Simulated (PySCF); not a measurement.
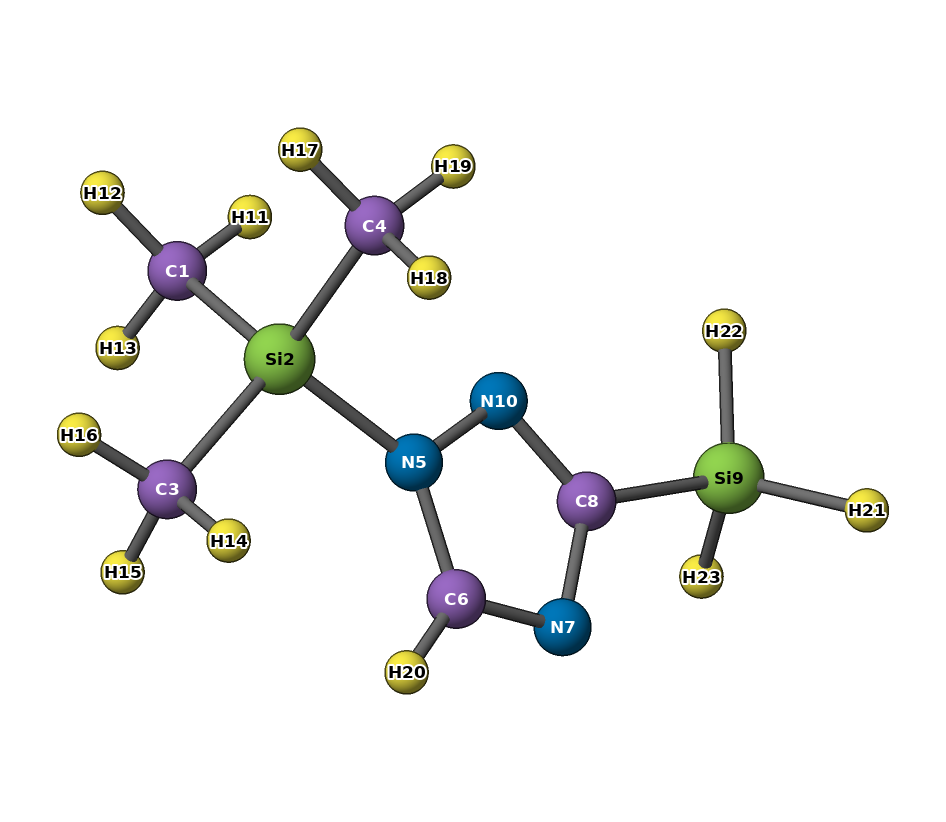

The questions are on Hirshfeld charges. The geometry was computed by an optimisation with GFN2-xTB. No frequency run is at hand to confirm it as a minimum. Level of theory: PBE0/pcSseg-1, gas phase (PySCF 2.14.0).

Give the Hirshfeld charges atom by atom.

| atom | value (e) |
| --- | --- |
| C1 | −0.22 |
| Si2 | 0.46 |
| C3 | −0.21 |
| C4 | −0.22 |
| N5 | −0.06 |
| C6 | 0.05 |
| N7 | −0.21 |
| C8 | −0.02 |
| Si9 | 0.32 |
| N10 | −0.14 |
| H11 | 0.04 |
| H12 | 0.04 |
| H13 | 0.04 |
| H14 | 0.04 |
| H15 | 0.04 |
| H16 | 0.05 |
| H17 | 0.04 |
| H18 | 0.04 |
| H19 | 0.05 |
| H20 | 0.07 |
| H21 | −0.07 |
| H22 | −0.07 |
| H23 | −0.07 |

The geometry is semi-empirical. Around Si such bond lengths and angles can be off by a tenth of an ångström or more and by several degrees, and values that hang on the shape move with them.

Run time: the PBE0/pcSseg-1 NMR shielding run behind this (23 atoms in its input) took 2.9 min on one thread (processor not recorded).
